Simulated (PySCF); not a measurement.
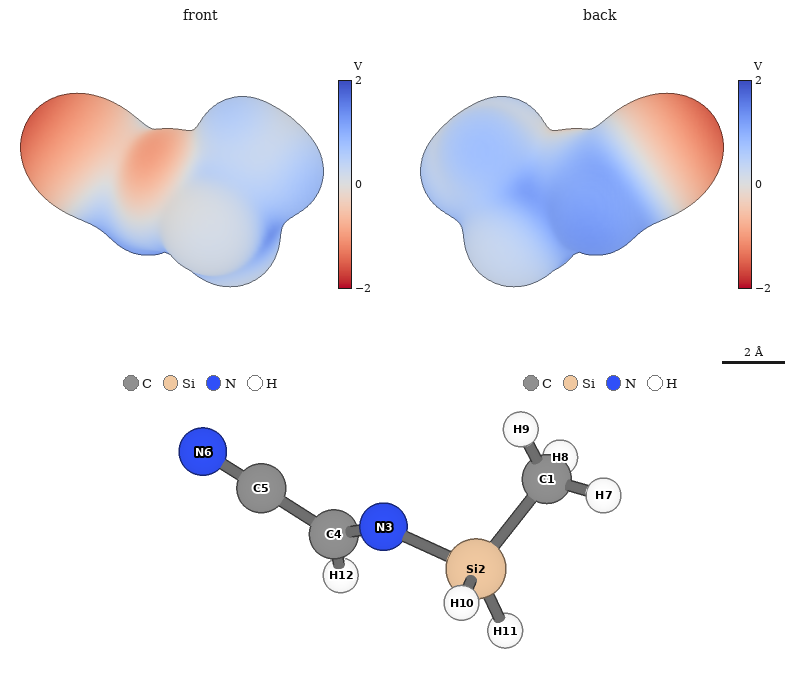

The picture shows: C3H6N2Si (SMILES C[SiH2]/N=C/C#N). The electrostatic potential painted on the density surface at 0.001 e/bohr³, seen from the front and from behind; red is negative and blue positive. The bare structure is drawn below in the same view.

Geometry: GFN2-xTB.

Theory: CAM-B3LYP/def2-SVPD, SCF density, gas phase in PySCF.

| atom | x (Å) | y (Å) | z (Å) |
| --- | --- | --- | --- |
| C | -1.9112 | 0.8000 | 0.1163 |
| Si | -0.8615 | -0.7467 | -0.1967 |
| N | 0.7545 | -0.1470 | -0.1912 |
| C | 1.7696 | -0.3611 | 0.5109 |
| C | 2.9889 | 0.3363 | 0.2768 |
| N | 3.9789 | 0.8894 | 0.1134 |
| H | -2.9513 | 0.6015 | -0.1209 |
| H | -1.8618 | 1.1200 | 1.1533 |
| H | -1.5774 | 1.6267 | -0.5030 |
| H | -0.9841 | -1.2563 | -1.5608 |
| H | -1.1678 | -1.7885 | 0.7947 |
| H | 1.8244 | -1.0748 | 1.3459 |

Q: Describe the electrostatic potential map.

A: The most negative region (about −1.5 V, or −35 kcal/mol for a unit charge) lies over N6, the most positive (about +1.2 V, or +28 kcal/mol for a unit charge) over Si2 and H12. N6 is a likely acceptor of a hydrogen bond.

Run time: the TDDFT CAM-B3LYP/def2-SVPD run behind this (12 atoms in its input) took 47 s (wall time) on one thread of Arm Neoverse N1, with a peak memory of 0.74 GiB. The host was shared with other jobs.
